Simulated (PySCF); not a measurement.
## C₅H₈O₂: NMR shielding calculation

The run: NMR shielding calculation of C₅H₈O₂, SMILES CC1(C)COC1=O. Method and program: GIAO PBE0/pcSseg-1 NMR shielding, non-relativistic, gas phase (PySCF 2.14.0).

The geometry comes from this level: GFN2-xTB, MD frame at 6225 fs, 500 K. Figures and captions count atoms from 1; the log counts them from 0 in places.

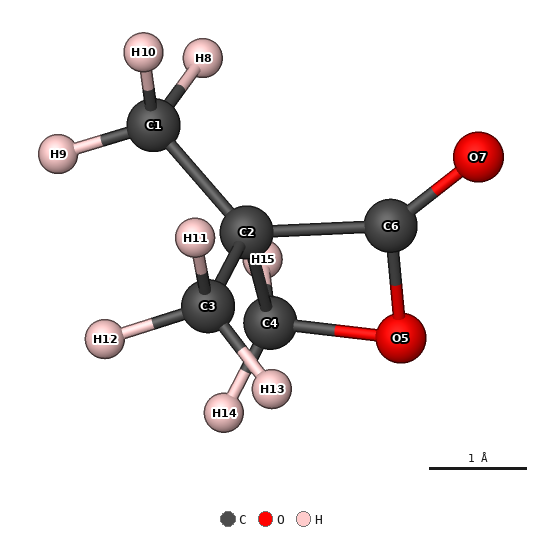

*The input geometry (ball-and-stick view, seen at a tilt; atoms are numbered from 1 in the order of the input).*

## Input file
```
{"job": {"kind": "nmr", "xc": "PBE0", "basis": "pcSseg-1", "pop": false}, "charge": 0, "multiplicity": 1}
C     -5.076681    -7.998104    -2.105709
C     -4.508039    -7.296070    -3.303950
C     -3.955003    -8.262660    -4.271224
C     -5.514877    -6.302035    -3.988143
O     -4.400641    -5.454436    -4.306212
C     -3.695491    -6.034763    -3.298215
O     -2.778805    -5.532230    -2.711360
H     -5.326371    -7.125331    -1.277282
H     -5.933131    -8.614366    -2.289753
H     -4.382066    -8.595127    -1.516112
H     -3.184685    -8.956793    -3.749700
H     -4.722684    -9.049360    -4.528165
H     -3.527819    -7.817537    -5.201670
H     -6.093165    -6.537772    -4.846202
H     -6.151373    -5.880089    -3.155344
```

The first line tells a small driver script what to run in PySCF; the rest is the geometry in Å.

Launch command:
```bash
OMP_NUM_THREADS=1 python <driver script> task.json out
```

## The program's output
```
coarse grid: 12568 points
cycle   1  E = -345.1050734252  dE =  1.145e+00  |g| = 9.006e-01  |ddm| = 3.387e+00
cycle   2  E = -344.7213555012  dE =  3.837e-01  |g| = 1.709e+00  |ddm| = 2.142e+00
cycle   3  E = -345.2476356495  dE = -5.263e-01  |g| = 2.530e-01  |ddm| = 1.617e+00
cycle   4  E = -345.2594024832  dE = -1.177e-02  |g| = 9.095e-02  |ddm| = 2.441e-01
cycle   5  E = -345.2606619235  dE = -1.259e-03  |g| = 2.780e-02  |ddm| = 6.785e-02
cycle   6  E = -345.2608311950  dE = -1.693e-04  |g| = 6.132e-03  |ddm| = 2.751e-02
cycle   7  E = -345.2608384278  dE = -7.233e-06  |g| = 1.841e-03  |ddm| = 5.724e-03
final grid: 121432 points
cycle   8  E = -345.3242593864  dE = -1.768e-05  |g| = 1.473e-02  |ddm| = 3.368e-02
cycle   9  E = -345.3241759825  dE =  8.340e-05  |g| = 2.577e-02  |ddm| = 3.167e-02
cycle  10  E = -345.3242992130  dE = -1.232e-04  |g| = 2.454e-03  |ddm| = 2.070e-02
cycle  11  E = -345.3243003101  dE = -1.097e-06  |g| = 4.726e-04  |ddm| = 1.812e-03
cycle  12  E = -345.3243003457  dE = -3.561e-08  |g| = 1.710e-04  |ddm| = 4.561e-04
cycle  13  E = -345.3243003519  dE = -6.181e-09  |g| = 2.590e-05  |ddm| = 1.494e-04
cycle  14  E = -345.3243003521  dE = -1.567e-10  |g| = 7.204e-06  |ddm| = 3.698e-05
```

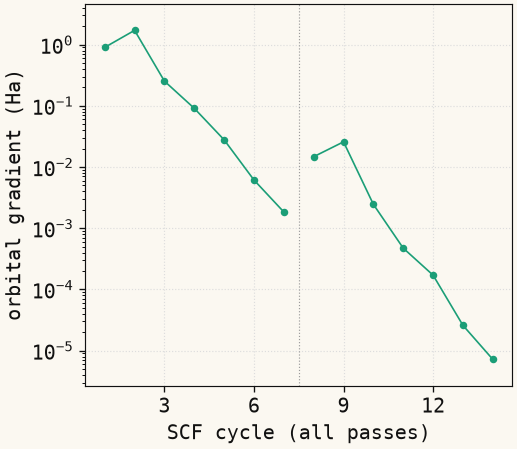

*Convergence of the self-consistent field: orbital gradient against the SCF cycle. The dotted line marks the change from a coarse to the final integration grid.*

The first 7 cycles use a coarse grid, the final grid takes over at cycle 8, and the field converges after 14 cycles in all.

```
converged SCF energy = -345.3243003521

GIAO shielding tensors (ppm)
atom      isotropic    diamagn.    paramagn.     s11        s22        s33       span
  0 C      160.278     258.887     -98.609    142.958    154.398    183.478     40.519
  1 C      129.802     272.275    -142.472     89.845    139.613    159.949     70.105
  2 C      155.560     222.826     -67.266    134.684    147.557    184.438     49.754
  3 C      111.375     258.755    -147.380     83.213    114.525    136.388     53.175
  4 O       91.118     407.893    -316.776   -102.316    119.899    255.770    358.085
  5 C        7.538     222.505    -214.967   -105.791     56.339     72.066    177.857
  6 O     -101.418     421.170    -522.588   -333.634   -226.317    255.698    589.333
  7 H       27.288      30.049      -2.762     23.249     25.615     32.999      9.749
  8 H       30.637      28.677       1.961     27.033     28.208     36.671      9.638
  9 H       30.104      32.910      -2.806     26.525     27.577     36.210      9.685
 10 H       28.428      21.250       7.178     24.764     26.546     33.974      9.210
 11 H       29.052      16.244      12.808     26.038     26.795     34.321      8.282
 12 H       28.937      21.834       7.103     24.688     27.155     34.967     10.280
 13 H       28.250      31.586      -3.336     26.556     27.143     31.051      4.494
 14 H       27.377      31.817      -4.441     25.156     26.578     30.395      5.239
```

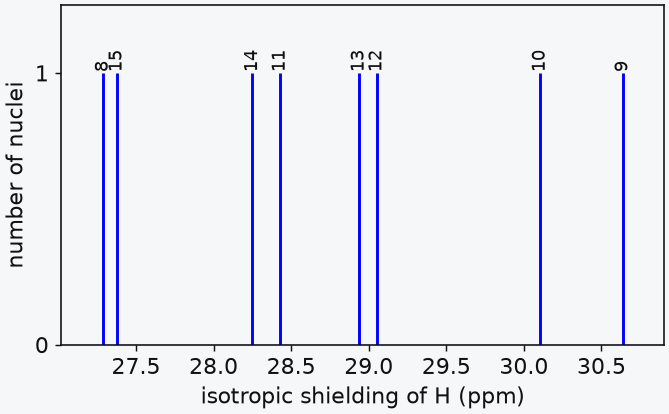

*Isotropic shieldings of the hydrogen nuclei in this fixed geometry, labelled by atom number; shielding grows to the right, so chemical shift grows to the left.*

The least shielded is H8 (27.3 ppm), the most shielded H9 (30.6 ppm).

## Results in brief

- outcome: converged
- total energy: −345.324300 hartree
- HOMO: −8.04 eV
- LUMO: −0.01 eV
- dipole moment: 4.45 D
- isotropic shielding, C: 7.5 to 160.3 ppm
- isotropic shielding, O: −101.4 to 91.1 ppm
- isotropic shielding, H: 27.3 to 30.6 ppm
- hardware: 1 CPU thread, shared host
- wall time: 17 s
- peak memory: 0.85 GiB

Hardware: one thread of Arm Neoverse V1. The machine was shared with other jobs.
